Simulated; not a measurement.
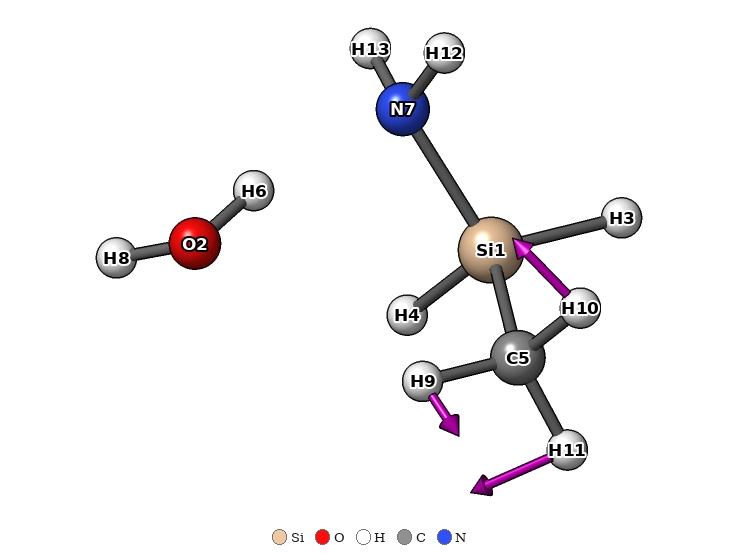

The arrows show one normal mode. Harmonic vibrations computed with RKS PBE0-D4/def2-TZVP at a stationary point of the same level.

**Describe the motion.**

Mostly H–C–H bending.

**At what wavenumber does it lie?**

1446 cm⁻¹; it is mode 21 of 33 counted from the lowest.

Time and hardware: the PBE0-D4/def2-TZVP vibrational analysis behind this (13 atoms in its input) took 2.5 min of wall time on 4 threads of Arm Neoverse V1. The host was shared with other jobs. The program was a development build.
